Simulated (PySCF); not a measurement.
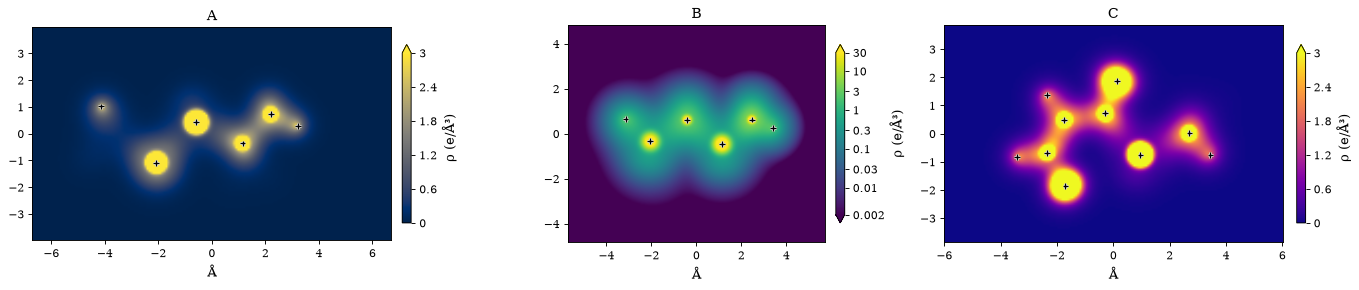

The total electron density of 3 systems, each on a plane through atoms (crosses mark nuclei in the plane).

Method: PBE0/pcSseg-1, SCF density, gas phase, non-relativistic (PySCF 2.14.0).

System 1: C₄H₁₃FSSi₂, the plane of atoms C2, C4 and H15. Geometry: GFN2-xTB.

```xyz
21

C    -1.4154    1.0794   -1.0756
C    -1.1027    0.0955    0.0533
C    -1.1850    0.8327    1.3939
C    -2.1354   -1.0327    0.0382
Si    0.6363   -0.6449   -0.1810
F     0.9284   -1.6743    1.0360
S     2.1001    0.9110   -0.1032
Si    3.9023   -0.1522    0.3971
H    -1.3996    0.5801   -2.0424
H    -2.4037    1.5142   -0.9322
H    -0.6847    1.8849   -1.0941
H    -2.1792    1.2576    1.5281
H    -0.4594    1.6427    1.4319
H    -0.9902    0.1545    2.2224
H    -3.1348   -0.6307    0.2004
H    -2.1283   -1.5537   -0.9169
H    -1.9288   -1.7571    0.8227
H     0.8171   -1.4845   -1.3530
H     4.8746    0.9240    0.4761
H     3.7041   -0.8383    1.6641
H     4.1755   -1.0912   -0.6839
```

System 2: CH₁₁NSi₃, the plane of atoms N1, Si2 and C3. Geometry: GFN2-xTB.

```yaml
atoms:
  - { symbol: N, position_ang: [-2.9593, 0.3402, -0.3780] }
  - { symbol: Si, position_ang: [-1.5254, 0.2803, 0.5799] }
  - { symbol: C, position_ang: [-0.3429, -0.8976, -0.3186] }
  - { symbol: Si, position_ang: [1.3968, -1.0179, 0.4356] }
  - { symbol: Si, position_ang: [2.5108, 0.9986, 0.3615] }
  - { symbol: H, position_ang: [-3.3582, -0.5212, -0.7157] }
  - { symbol: H, position_ang: [-3.6960, 0.9706, -0.1068] }
  - { symbol: H, position_ang: [-1.7191, -0.1964, 1.9610] }
  - { symbol: H, position_ang: [-1.0269, 1.6571, 0.6001] }
  - { symbol: H, position_ang: [-0.2566, -0.5771, -1.3573] }
  - { symbol: H, position_ang: [-0.7848, -1.8944, -0.3480] }
  - { symbol: H, position_ang: [1.2570, -1.5359, 1.8070] }
  - { symbol: H, position_ang: [2.1174, -2.0793, -0.2945] }
  - { symbol: H, position_ang: [3.9546, 0.8467, 0.5731] }
  - { symbol: H, position_ang: [2.3723, 1.6882, -0.9255] }
  - { symbol: H, position_ang: [2.0527, 1.9468, 1.3823] }
```

System 3: C₅H₉FOSi, the plane of atoms C2, Si3 and C4. Geometry: GFN2-xTB.

```xyz
17

C    -2.4939    0.5663    0.5318
C    -1.7983   -0.7925    0.4912
Si    0.0939   -0.6682    0.6015
C     0.6813    0.2357   -1.0014
O    -0.1277    0.5490   -1.8546
C     2.1068    0.5591   -1.2194
C     3.1133    0.2449   -0.4173
F     2.9612   -0.4243    0.7293
H    -3.5747    0.4478    0.4728
H    -2.2599    1.0945    1.4541
H    -2.1736    1.1782   -0.3075
H    -2.0777   -1.2992   -0.4344
H    -2.1718   -1.4121    1.3088
H     0.5117    0.1437    1.7476
H     0.7175   -1.9939    0.6159
H     2.3319    1.0960   -2.1308
H     4.1528    0.4871   -0.5976
```

**Match each panel to its system.**

Panel A is system 1, C₄H₁₃FSSi₂: the plane holds C, Si, S and H. C–C (1.53 Å): the density is about 1.6 e/Å³ at the midpoint. Panel B is system 2, CH₁₁NSi₃: the plane holds N, Si, C and H. Si–N (1.73 Å): the density is about 1.1 e/Å³ at the midpoint. Panel C is system 3, C₅H₉FOSi: the plane holds C, Si, O, F and H. C–O (1.22 Å): ρ is about 3.2 e/Å³ halfway.

Cost: 3 timed runs behind this (PBE0/pcSseg-1 NMR shielding; inputs of 16 to 21 atoms) needed 79 s to 2.7 min of wall time each, on one thread of Intel Xeon at 2.5 GHz. The hosts were shared, so the times are rough.
